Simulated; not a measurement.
# Layer-resolved density of states of SrHfO₃ (001), SrO faces, 6 units

The density of states of SrHfO₃ (001), SrO faces, 6 units, projected onto the atoms of each layer (PBE, 6 × 6 k-points in the plane). Symbols along the top name the layers, the dashed line is the valence edge. The brightest or darkest 1 % of values share one colour.

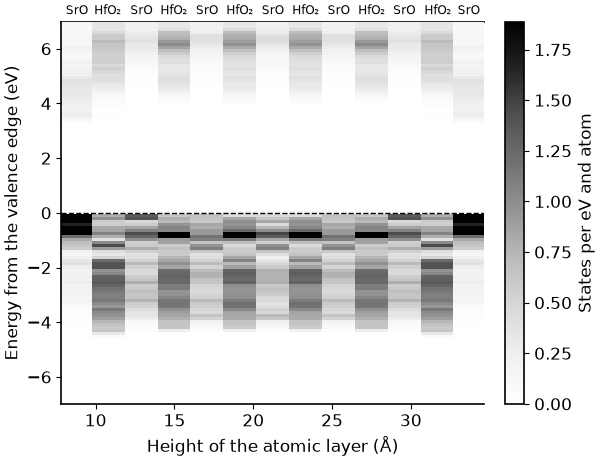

On this mesh of k-points the gap is 3.25 eV, and no layer has states in it. In the top 1 eV of the valence band the SrO layers at 8.8 and 33.7 Å have the most states per atom (1.86 per eV), in the lowest 1 eV of the conduction band the SrO layers at 8.8 and 33.7 Å (0.21). Spin–orbit coupling is left out.

Values given without a source come from calculations.

Measured cost: 96 s on 4 threads of Arm Neoverse V1, shared host (SCF and DOS, PBE, Sr7Hf6O19, 32 atoms, k-mesh 6×6×1, cutoff 420 eV).
